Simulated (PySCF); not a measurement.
# CH9BOSi2: core binding energies at several levels of theory, part 4 of 4

PySCF 2.14.0. Atoms count from 0.

## Step 8: X-ray photoelectron lines: SCAN, X2C

The job: settings as JSON, then the geometry in Å.

```
{"job": {"kind": "xps", "basis": "def2-TZVP"}, "charge": 0, "multiplicity": 1}
B     -2.661613     0.290106     0.173456
C     -1.570765     1.056859    -0.627128
O     -0.244567     1.031669    -0.151825
Si     0.764687    -0.286653    -0.325405
Si     2.754732     0.253405     0.777295
H     -3.797544     0.333954    -0.240836
H     -2.416836    -0.309592     1.193563
H     -1.632584     0.777338    -1.702937
H     -1.916715     2.114152    -0.629549
H      1.001316    -0.570307    -1.780900
H      0.137875    -1.520004     0.257052
H      2.492686     0.499326     2.228021
H      3.721260    -0.881893     0.647665
H      3.365974     1.477417     0.175418
```

Level: delta-SCF UKS SCAN, def2-TZVP on the ionised atom, pcseg-1 elsewhere, spin-free X2C.

Output:

```text
ground state, core basis on atom 0 (B), 140 functions
  cycle   1  E = -723.53844123  |g| = 6.16e-01
  cycle   2  E = -723.26500742  |g| = 1.31e+00
  cycle   3  E = -723.61560098  |g| = 9.74e-02
  cycle   4  E = -723.61761230  |g| = 4.00e-02
  cycle   5  E = -723.61804389  |g| = 1.09e-02
  cycle   6  E = -723.61807482  |g| = 2.62e-03
  cycle   7  E = -723.61807607  |g| = 6.20e-04
  cycle   8  E = -723.61807446  |g| = 9.04e-05
  E(ground) = -723.68908697 Eh
hole in B 1s of atom 0
  cycle   1  E = -715.99746832  |g| = 1.12e+00
  cycle   2  E = -714.23871390  |g| = 1.69e+00
  cycle   3  E = -716.18353749  |g| = 5.16e-01
  cycle   4  E = -716.36862626  |g| = 1.95e-01
  cycle   5  E = -716.23388664  |g| = 3.87e-01
  cycle   6  E = -716.38259469  |g| = 9.96e-02
  cycle   7  E = -716.29623608  |g| = 2.83e-01
  cycle   8  E = -716.34135762  |g| = 2.18e-01
  cycle   9  E = -716.33351630  |g| = 2.29e-01
  cycle  10  E = -716.32935527  |g| = 2.36e-01
  cycle  11  E = -716.32565312  |g| = 2.41e-01
  cycle  12  E = -716.32171476  |g| = 2.47e-01
  cycle  13  E = -716.32193236  |g| = 2.47e-01
  cycle  14  E = -716.33468095  |g| = 2.30e-01
  cycle  15  E = -716.34041548  |g| = 2.21e-01
  cycle  16  E = -716.37218204  |g| = 1.56e-01
  cycle  17  E = -716.39427810  |g| = 5.72e-02
  cycle  18  E = -716.39543980  |g| = 5.59e-02
  cycle  19  E = -716.39821239  |g| = 2.41e-02
  cycle  20  E = -716.39819454  |g| = 2.30e-02
  cycle  21  E = -716.39875987  |g| = 6.17e-03
  cycle  22  E = -716.39879328  |g| = 3.43e-03
  cycle  23  E = -716.39880163  |g| = 1.46e-03
  cycle  24  E = -716.39880410  |g| = 4.05e-04
  E(ion) = -716.47026831 Eh   <S^2> = 1.2045   hole on atom = 1.000   binding energy = 196.434 eV
ground state, core basis on atom 1 (C), 140 functions
  cycle   1  E = -723.62694430  |g| = 1.46e-02
  cycle   2  E = -723.62695734  |g| = 1.01e-02
  cycle   3  E = -723.62698096  |g| = 3.90e-03
  cycle   4  E = -723.62698647  |g| = 1.47e-03
  cycle   5  E = -723.62698540  |g| = 5.46e-04
  cycle   6  E = -723.62698670  |g| = 1.05e-04
  E(ground) = -723.69679599 Eh
hole in C 1s of atom 1
  cycle   1  E = -712.33969711  |g| = 1.47e+00
  cycle   2  E = -710.41078712  |g| = 2.20e+00
  cycle   3  E = -712.65322444  |g| = 6.95e-01
  cycle   4  E = -712.81076420  |g| = 4.45e-01
  cycle   5  E = -712.88018341  |g| = 1.10e-01
  cycle   6  E = -712.88498738  |g| = 2.65e-02
  cycle   7  E = -712.88549060  |g| = 5.13e-03
  cycle   8  E = -712.88551596  |g| = 2.32e-03
  cycle   9  E = -712.88552396  |g| = 1.11e-03
  cycle  10  E = -712.88552514  |g| = 4.43e-04
  E(ion) = -712.95328457 Eh   <S^2> = 0.7700   hole on atom = 1.000   binding energy = 292.346 eV
ground state, core basis on atom 2 (O), 140 functions
  cycle   1  E = -723.65524453  |g| = 5.03e-02
  cycle   2  E = -723.65398136  |g| = 9.53e-02
  cycle   3  E = -723.65569647  |g| = 8.11e-03
  cycle   4  E = -723.65570687  |g| = 2.30e-03
  cycle   5  E = -723.65570884  |g| = 6.44e-04
  cycle   6  E = -723.65570925  |g| = 1.25e-04
  E(ground) = -723.72261172 Eh
hole in O 1s of atom 2
  cycle   1  E = -703.05466132  |g| = 2.14e+00
  cycle   2  E = -702.36130723  |g| = 2.09e+00
  cycle   3  E = -703.74277315  |g| = 5.40e-01
  cycle   4  E = -703.85284017  |g| = 1.42e-01
  cycle   5  E = -703.86392656  |g| = 5.45e-02
  cycle   6  E = -703.86529715  |g| = 6.92e-03
  cycle   7  E = -703.86532318  |g| = 2.97e-03
  cycle   8  E = -703.86532846  |g| = 6.24e-04
  cycle   9  E = -703.86532944  |g| = 2.74e-04
  E(ion) = -703.93244163 Eh   <S^2> = 0.7619   hole on atom = 1.000   binding energy = 538.518 eV
ground state, core basis on atom 3 (Si), 142 functions
  cycle   1  E = -723.65490795  |g| = 9.76e-02
  cycle   2  E = -723.65104925  |g| = 1.71e-01
  cycle   3  E = -723.65635072  |g| = 1.82e-02
  cycle   4  E = -723.65641300  |g| = 2.44e-03
  cycle   5  E = -723.65641344  |g| = 6.23e-04
  cycle   6  E = -723.65641470  |g| = 1.79e-04
  E(ground) = -723.68464999 Eh
hole in Si 1s of atom 3
  cycle   1  E = -654.69389551  |g| = 2.95e+00
  cycle   2  E = -654.38197220  |g| = 1.89e+00
  cycle   3  E = -655.22065669  |g| = 7.56e-01
  cycle   4  E = -655.60841174  |g| = 2.61e-01
  cycle   5  E = -655.61846237  |g| = 2.13e-01
  cycle   6  E = -655.63840846  |g| = 1.92e-02
  cycle   7  E = -655.63856651  |g| = 9.04e-03
  cycle   8  E = -655.63860529  |g| = 2.04e-03
  cycle   9  E = -655.63860846  |g| = 4.94e-04
  E(ion) = -655.67441888 Eh   <S^2> = 0.7519   hole on atom = 1.000   binding energy = 1850.653 eV
hole in Si 2p of atom 3
  cycle   1  E = -719.37025034  |g| = 1.18e+00
  cycle   2  E = -719.05208658  |g| = 1.16e+00
  cycle   3  E = -719.62064753  |g| = 3.44e-01
  cycle   4  E = -719.68272089  |g| = 1.76e-01
  cycle   5  E = -719.69254251  |g| = 7.32e-02
  cycle   6  E = -719.69522525  |g| = 9.15e-03
  cycle   7  E = -719.69526697  |g| = 3.11e-03
  cycle   8  E = -719.69527062  |g| = 6.73e-04
  cycle   9  E = -719.69527136  |g| = 1.70e-04
  E(ion) = -719.73503233 Eh   <S^2> = 0.7514   hole on atom = 1.003   binding energy = 107.475 eV
  2p3/2 = 107.232 eV   2p1/2 = 107.844 eV
ground state, core basis on atom 4 (Si), 142 functions
  cycle   1  E = -723.64802213  |g| = 4.14e-02
  cycle   2  E = -723.64809435  |g| = 2.29e-02
  cycle   3  E = -723.64817647  |g| = 6.56e-03
  cycle   4  E = -723.64818944  |g| = 2.13e-03
  cycle   5  E = -723.64819067  |g| = 3.96e-04
  E(ground) = -723.67647243 Eh
hole in Si 1s of atom 4
  cycle   1  E = -654.70692781  |g| = 2.95e+00
  cycle   2  E = -653.22349300  |g| = 2.04e+00
  cycle   3  E = -647.61790010  |g| = 2.46e+00
  cycle   4  E = -655.56592972  |g| = 3.53e-01
  cycle   5  E = -655.62307717  |g| = 2.14e-01
  cycle   6  E = -655.64815406  |g| = 7.96e-02
  cycle   7  E = -655.65029477  |g| = 3.51e-02
  cycle   8  E = -655.65101260  |g| = 7.21e-03
  cycle   9  E = -655.65104260  |g| = 1.82e-03
  cycle  10  E = -655.65104534  |g| = 6.10e-04
  cycle  11  E = -655.65104530  |g| = 1.72e-04
  E(ion) = -655.68705058 Eh   <S^2> = 0.7523   hole on atom = 1.000   binding energy = 1850.086 eV
hole in Si 2p of atom 4
  cycle   1  E = -719.37980053  |g| = 1.18e+00
  cycle   2  E = -717.88017438  |g| = 1.44e+00
  cycle   3  E = -719.39035872  |g| = 7.12e-01
  cycle   4  E = -719.67813704  |g| = 1.67e-01
  cycle   5  E = -719.69492562  |g| = 1.40e-01
  cycle   6  E = -719.70268674  |g| = 3.45e-02
  cycle   7  E = -719.70317907  |g| = 9.67e-03
  cycle   8  E = -719.70323389  |g| = 1.96e-03
  cycle   9  E = -719.70323708  |g| = 6.17e-04
  cycle  10  E = -719.70323694  |g| = 1.78e-04
  E(ion) = -719.74395636 Eh   <S^2> = 0.7525   hole on atom = 1.003   binding energy = 107.009 eV
  2p3/2 = 106.812 eV   2p1/2 = 107.422 eV
```

It took 47 s on 1 thread of Arm Neoverse V1, shared host; peak memory 0.54 GiB.

Binding energies by hole, beside the orbital energy of the ground state; the difference holds orbital relaxation and, for a density functional, its self-interaction error:

```
       hole  stands for                   environment  ΔSCF (eV; 2p as the shell's mean)  −ε (eV)   ⟨S²⟩
  B1s on B0          B0        boron bonded to C, 2 H                  196.43 (doubtful)    180.4  1.204
  C1s on C1          C1     sp3 CH2 bonded to B and O                             292.35    274.8  0.770
  O1s on O2          O2        oxygen bonded to C, Si                             538.52    516.6  0.762
Si1s on Si3         Si3  silicon bonded to O, Si, 2 H                            1850.65   1794.8  0.752
Si2p on Si3         Si3  silicon bonded to O, Si, 2 H                             107.44     96.7  0.751
Si1s on Si4         Si4     silicon bonded to Si, 3 H                            1850.09   1794.2  0.752
Si2p on Si4         Si4     silicon bonded to Si, 3 H                             107.02     96.2  0.752
```

Doubtful: the ion did not converge, its hole moved, or its ⟨S²⟩ is well above 0.75.

With the spin-orbit splitting: Si3 2p3/2 107.23, 2p1/2 107.84 eV; Si4 2p3/2 106.81, 2p1/2 107.42 eV. The table gives each 2p level as the mean over the whole 2p shell (two parts 2p3/2, one part 2p1/2), which differs a little from the single hole in the log.

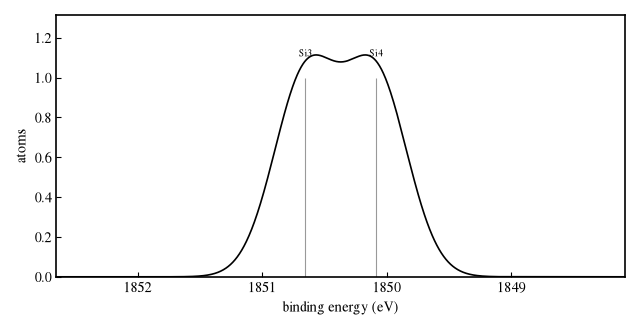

The Si1s photoelectron lines, weighted by the number of atoms. Lines are broadened to a width of 0.60 eV (Gaussian).

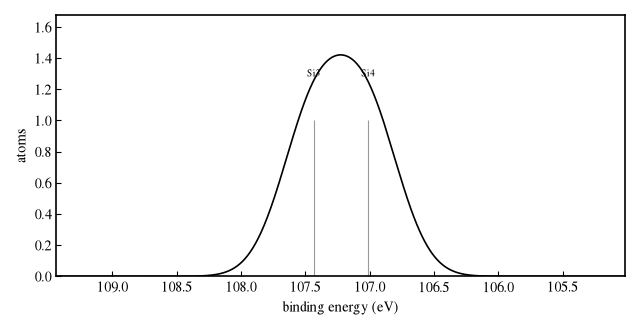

The Si2p photoelectron lines, weighted by the number of atoms. Lines are broadened to a width of 0.60 eV (Gaussian).

## Step 9: Core holes by ΔSCF: SCAN, non-relativistic

The job, as its differences from that of step 8:

```diff
@@ -1,2 +1,2 @@
-{"job": {"kind": "xps", "basis": "def2-TZVP"}, "charge": 0, "multiplicity": 1}
+{"job": {"kind": "xps", "x2c": false}, "charge": 0, "multiplicity": 1}
 B     -2.661613     0.290106     0.173456
```

Method: delta-SCF UKS SCAN, pcX-2 on the ionised atom, pcseg-1 elsewhere, non-relativistic.

Output:

```text
ground state, core basis on atom 0 (B), 154 functions
  cycle   1  E = -722.36668977  |g| = 6.13e-01
  cycle   2  E = -722.10216732  |g| = 1.29e+00
  cycle   3  E = -722.44291782  |g| = 9.66e-02
  cycle   4  E = -722.44490037  |g| = 3.89e-02
  cycle   5  E = -722.44530884  |g| = 1.09e-02
  cycle   6  E = -722.44533904  |g| = 2.61e-03
  cycle   7  E = -722.44534057  |g| = 6.07e-04
  cycle   8  E = -722.44534251  |g| = 8.39e-05
  E(ground) = -722.51677002 Eh
hole in B 1s of atom 0
  cycle   1  E = -714.82651305  |g| = 1.14e+00
  cycle   2  E = -712.96702853  |g| = 1.89e+00
  cycle   3  E = -715.07155002  |g| = 4.60e-01
  cycle   4  E = -715.06593767  |g| = 4.64e-01
  cycle   5  E = -715.21216425  |g| = 1.64e-01
  cycle   6  E = -715.14921593  |g| = 2.86e-01
  cycle   7  E = -715.23838017  |g| = 1.00e-01
  cycle   8  E = -715.17132846  |g| = 2.39e-01
  cycle   9  E = -715.19679443  |g| = 1.97e-01
  cycle  10  E = -715.20956995  |g| = 1.71e-01
  cycle  11  E = -715.22264418  |g| = 1.35e-01
  cycle  12  E = -715.23890773  |g| = 6.85e-02
  cycle  13  E = -715.24314932  |g| = 1.37e-02
  cycle  14  E = -715.24254892  |g| = 2.82e-02
  cycle  15  E = -715.24333482  |g| = 3.61e-03
  cycle  16  E = -715.24332787  |g| = 4.27e-03
  cycle  17  E = -715.24334955  |g| = 5.33e-04
  cycle  18  E = -715.24335090  |g| = 3.36e-04
  E(ion) = -715.31446233 Eh   <S^2> = 1.2212   hole on atom = 1.000   binding energy = 195.985 eV
ground state, core basis on atom 1 (C), 154 functions
  cycle   1  E = -722.45492595  |g| = 3.87e-02
  cycle   2  E = -722.45493511  |g| = 8.88e-03
  cycle   3  E = -722.45494437  |g| = 7.86e-03
  cycle   4  E = -722.45495726  |g| = 1.40e-03
  cycle   5  E = -722.45495888  |g| = 2.42e-04
  E(ground) = -722.52457172 Eh
hole in C 1s of atom 1
  cycle   1  E = -711.16890916  |g| = 1.50e+00
  cycle   2  E = -709.15279630  |g| = 2.38e+00
  cycle   3  E = -711.53143668  |g| = 6.51e-01
  cycle   4  E = -711.65424964  |g| = 4.52e-01
  cycle   5  E = -711.72518183  |g| = 1.12e-01
  cycle   6  E = -711.73003989  |g| = 2.40e-02
  cycle   7  E = -711.73043429  |g| = 6.48e-03
  cycle   8  E = -711.73047300  |g| = 2.32e-03
  cycle   9  E = -711.73047878  |g| = 1.29e-03
  cycle  10  E = -711.73048092  |g| = 4.41e-04
  E(ion) = -711.79828875 Eh   <S^2> = 0.7715   hole on atom = 1.000   binding energy = 291.877 eV
ground state, core basis on atom 2 (O), 154 functions
  cycle   1  E = -722.48521622  |g| = 6.38e-02
  cycle   2  E = -722.48433636  |g| = 8.09e-02
  cycle   3  E = -722.48544099  |g| = 2.64e-02
  cycle   4  E = -722.48555284  |g| = 4.53e-03
  cycle   5  E = -722.48555921  |g| = 9.34e-04
  cycle   6  E = -722.48555868  |g| = 1.61e-04
  E(ground) = -722.55238820 Eh
hole in O 1s of atom 2
  cycle   1  E = -701.89925478  |g| = 2.23e+00
  cycle   2  E = -701.16286668  |g| = 2.34e+00
  cycle   3  E = -702.64955497  |g| = 4.64e-01
  cycle   4  E = -702.71909803  |g| = 1.59e-01
  cycle   5  E = -702.73338439  |g| = 5.04e-02
  cycle   6  E = -702.73452637  |g| = 9.41e-03
  cycle   7  E = -702.73456873  |g| = 2.98e-03
  cycle   8  E = -702.73457550  |g| = 7.67e-04
  cycle   9  E = -702.73457586  |g| = 2.83e-04
  E(ion) = -702.80145428 Eh   <S^2> = 0.7626   hole on atom = 1.000   binding energy = 537.450 eV
ground state, core basis on atom 3 (Si), 165 functions
  cycle   1  E = -722.49458450  |g| = 7.79e-02
  cycle   2  E = -722.49198463  |g| = 1.40e-01
  cycle   3  E = -722.49557786  |g| = 1.05e-02
  cycle   4  E = -722.49560042  |g| = 3.89e-03
  cycle   5  E = -722.49560516  |g| = 5.82e-04
  cycle   6  E = -722.49560491  |g| = 1.47e-04
  E(ground) = -722.52460574 Eh
hole in Si 1s of atom 3
  cycle   1  E = -653.72090826  |g| = 4.32e+00
  cycle   2  E = -653.44631395  |g| = 2.28e+00
  cycle   3  E = -654.22475800  |g| = 9.07e-01
  cycle   4  E = -654.72111526  |g| = 3.58e-01
  cycle   5  E = -654.75455606  |g| = 2.43e-01
  cycle   6  E = -654.77970538  |g| = 3.74e-02
  cycle   7  E = -654.78018399  |g| = 1.46e-02
  cycle   8  E = -654.78028487  |g| = 4.27e-03
  cycle   9  E = -654.78029587  |g| = 8.73e-04
  cycle  10  E = -654.78029580  |g| = 2.13e-04
  E(ion) = -654.81570272 Eh   <S^2> = 0.7522   hole on atom = 1.000   binding energy = 1842.453 eV
hole in Si 2p of atom 3
  cycle   1  E = -718.21355483  |g| = 1.23e+00
  cycle   2  E = -717.90982182  |g| = 1.22e+00
  cycle   3  E = -718.47925836  |g| = 3.29e-01
  cycle   4  E = -718.53119690  |g| = 1.78e-01
  cycle   5  E = -718.54069608  |g| = 7.92e-02
  cycle   6  E = -718.54376886  |g| = 9.06e-03
  cycle   7  E = -718.54379598  |g| = 5.30e-03
  cycle   8  E = -718.54381023  |g| = 8.39e-04
  cycle   9  E = -718.54381037  |g| = 2.15e-04
  E(ion) = -718.58314979 Eh   <S^2> = 0.7516   hole on atom = 1.002   binding energy = 107.252 eV
  2p3/2 = 107.012 eV   2p1/2 = 107.629 eV
ground state, core basis on atom 4 (Si), 165 functions
  cycle   1  E = -722.48750709  |g| = 2.92e-02
  cycle   2  E = -722.48751064  |g| = 2.23e-02
  cycle   3  E = -722.48760589  |g| = 1.29e-02
  cycle   4  E = -722.48763403  |g| = 3.91e-03
  cycle   5  E = -722.48763632  |g| = 4.08e-04
  E(ground) = -722.51672107 Eh
hole in Si 1s of atom 4
  cycle   1  E = -653.73435914  |g| = 4.32e+00
  cycle   2  E = -652.30228358  |g| = 2.40e+00
  cycle   3  E = -645.73606014  |g| = 2.56e+00
  cycle   4  E = -654.71777536  |g| = 3.59e-01
  cycle   5  E = -654.76583757  |g| = 2.16e-01
  cycle   6  E = -654.79252759  |g| = 3.98e-02
  cycle   7  E = -654.79317763  |g| = 1.89e-02
  cycle   8  E = -654.79330932  |g| = 8.79e-03
  cycle   9  E = -654.79333855  |g| = 3.06e-03
  cycle  10  E = -654.79334466  |g| = 5.03e-04
  cycle  11  E = -654.79334514  |g| = 1.45e-04
  E(ion) = -654.82896685 Eh   <S^2> = 0.7525   hole on atom = 1.000   binding energy = 1841.878 eV
hole in Si 2p of atom 4
  cycle   1  E = -718.22372104  |g| = 1.22e+00
  cycle   2  E = -718.04285581  |g| = 1.09e+00
  cycle   3  E = -718.51021142  |g| = 2.53e-01
  cycle   4  E = -718.54354888  |g| = 1.47e-01
  cycle   5  E = -718.55012090  |g| = 7.05e-02
  cycle   6  E = -718.55240689  |g| = 1.23e-02
  cycle   7  E = -718.55246449  |g| = 5.30e-03
  cycle   8  E = -718.55247805  |g| = 1.00e-03
  cycle   9  E = -718.55247847  |g| = 2.90e-04
  E(ion) = -718.59280376 Eh   <S^2> = 0.7527   hole on atom = 1.002   binding energy = 106.775 eV
  2p3/2 = 106.575 eV   2p1/2 = 107.191 eV
```

Run time: 46 s. Hardware: 1 thread of Arm Neoverse V1, shared host; peak memory 0.69 GiB.

The holes in one table. −ε is the ground-state orbital energy:

```
       hole  stands for                   environment  ΔSCF (eV; 2p as the shell's mean)  −ε (eV)   ⟨S²⟩
  B1s on B0          B0        boron bonded to C, 2 H                  195.98 (doubtful)    180.4  1.221
  C1s on C1          C1     sp3 CH2 bonded to B and O                             291.88    274.8  0.771
  O1s on O2          O2        oxygen bonded to C, Si                             537.45    516.2  0.763
Si1s on Si3         Si3  silicon bonded to O, Si, 2 H                            1842.45   1789.7  0.752
Si2p on Si3         Si3  silicon bonded to O, Si, 2 H                             107.22     96.6  0.752
Si1s on Si4         Si4     silicon bonded to Si, 3 H                            1841.88   1789.1  0.753
Si2p on Si4         Si4     silicon bonded to Si, 3 H                             106.78     96.1  0.753
```

Doubtful: the ion did not converge, its hole moved, or its ⟨S²⟩ is well above 0.75.

With the spin-orbit splitting: Si3 2p3/2 107.01, 2p1/2 107.63 eV; Si4 2p3/2 106.58, 2p1/2 107.19 eV. The table gives each 2p level as the mean over the whole 2p shell (two parts 2p3/2, one part 2p1/2), which differs a little from the single hole in the log.

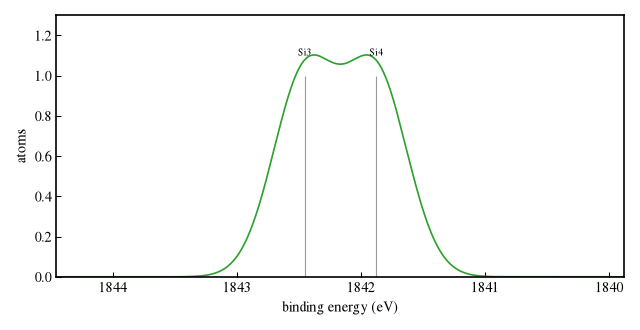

The Si1s photoelectron lines, weighted by the number of atoms. Lines are broadened to a width of 0.60 eV (Gaussian).

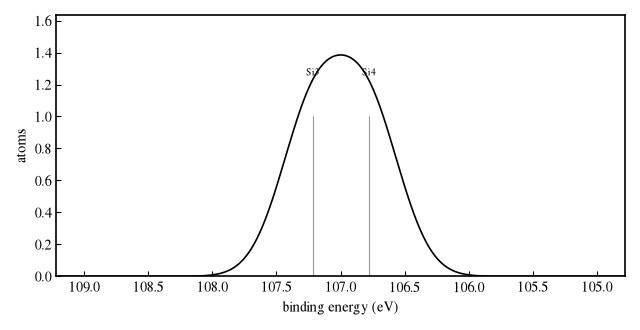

The Si2p photoelectron lines, weighted by the number of atoms. Lines are broadened to a width of 0.60 eV (Gaussian).

## Step 10: What came out

The summary covers parts 1 to 4.

```
                                           quantity                        value
                  Si1s binding energies, SCAN/pcX-2  Si3 1846.80, Si4 1846.23 eV
                  Si2p binding energies, SCAN/pcX-2    Si3 107.17, Si4 106.74 eV
                   C1s binding energies, SCAN/pcX-2                 C1 291.98 eV
                   O1s binding energies, SCAN/pcX-2                 O2 537.83 eV
                 Si1s binding energies, B3LYP/pcX-2  Si3 1845.45, Si4 1844.86 eV
                 Si2p binding energies, B3LYP/pcX-2    Si3 107.14, Si4 106.71 eV
                  C1s binding energies, B3LYP/pcX-2                 C1 291.99 eV
                  O1s binding energies, B3LYP/pcX-2                 O2 537.57 eV
                  Si1s binding energies, PBE0/pcX-2  Si3 1844.64, Si4 1844.03 eV
                  Si2p binding energies, PBE0/pcX-2    Si3 106.84, Si4 106.40 eV
                   C1s binding energies, PBE0/pcX-2                 C1 291.44 eV
                   O1s binding energies, PBE0/pcX-2                 O2 537.11 eV
                   Si1s binding energies, PBE/pcX-2  Si3 1843.46, Si4 1842.92 eV
                   Si2p binding energies, PBE/pcX-2    Si3 106.49, Si4 106.11 eV
                    C1s binding energies, PBE/pcX-2                 C1 291.05 eV
                    O1s binding energies, PBE/pcX-2                 O2 536.86 eV
                    Si1s binding energies, HF/pcX-2  Si3 1847.75, Si4 1847.04 eV
                    Si2p binding energies, HF/pcX-2    Si3 106.65, Si4 106.12 eV
                     B1s binding energies, HF/pcX-2                 B0 196.55 eV
                     C1s binding energies, HF/pcX-2                 C1 291.79 eV
                     O1s binding energies, HF/pcX-2                 O2 537.02 eV
                  Si1s binding energies, SCAN/pcX-1  Si3 1846.90, Si4 1846.25 eV
                  Si2p binding energies, SCAN/pcX-1    Si3 107.38, Si4 106.83 eV
                   C1s binding energies, SCAN/pcX-1                 C1 291.98 eV
                   O1s binding energies, SCAN/pcX-1                 O2 537.92 eV
              Si1s binding energies, SCAN/def2-TZVP  Si3 1850.65, Si4 1850.09 eV
              Si2p binding energies, SCAN/def2-TZVP    Si3 107.44, Si4 107.02 eV
               C1s binding energies, SCAN/def2-TZVP                 C1 292.35 eV
               O1s binding energies, SCAN/def2-TZVP                 O2 538.52 eV
Si1s binding energies, SCAN/pcX-2, non-relativistic  Si3 1842.45, Si4 1841.88 eV
Si2p binding energies, SCAN/pcX-2, non-relativistic    Si3 107.22, Si4 106.78 eV
 C1s binding energies, SCAN/pcX-2, non-relativistic                 C1 291.88 eV
 O1s binding energies, SCAN/pcX-2, non-relativistic                 O2 537.45 eV
```

Single values in the summary come from the first sound run of each kind (SCAN/pcX-2), which need not be the best level. At SCAN/pcX-2: The Si2p levels kept as sound span 0.44 eV, from Si4 (silicon bonded to Si, 3 H) up to Si3 (silicon bonded to O, Si, 2 H). At PBE0/pcX-2: Si3 (silicon bonded to O, Si, 2 H) binds its Si2p electron 0.43 eV more tightly than Si4 (silicon bonded to Si, 3 H). At PBE/pcX-2: The Si1s levels kept as sound span 0.54 eV, from Si4 (silicon bonded to Si, 3 H) up to Si3 (silicon bonded to O, Si, 2 H). At PBE/pcX-2: The Si2p levels kept as sound span 0.38 eV, from Si4 (silicon bonded to Si, 3 H) up to Si3 (silicon bonded to O, Si, 2 H). At HF/pcX-2: The Si1s levels kept as sound span 0.72 eV, from Si4 (silicon bonded to Si, 3 H) up to Si3 (silicon bonded to O, Si, 2 H). At HF/pcX-2: Si3 (silicon bonded to O, Si, 2 H) binds its Si2p electron 0.53 eV more tightly than Si4 (silicon bonded to Si, 3 H). At SCAN/pcX-1: Si3 (silicon bonded to O, Si, 2 H) binds its Si2p electron 0.55 eV more tightly than Si4 (silicon bonded to Si, 3 H). At SCAN/def2-TZVP: Si3 (silicon bonded to O, Si, 2 H) binds its Si1s electron 0.57 eV more tightly than Si4 (silicon bonded to Si, 3 H). At SCAN/def2-TZVP: The Si2p levels kept as sound span 0.42 eV, from Si4 (silicon bonded to Si, 3 H) up to Si3 (silicon bonded to O, Si, 2 H). At SCAN/pcX-2, non-relativistic: Si3 (silicon bonded to O, Si, 2 H) binds its Si1s electron 0.58 eV more tightly than Si4 (silicon bonded to Si, 3 H).
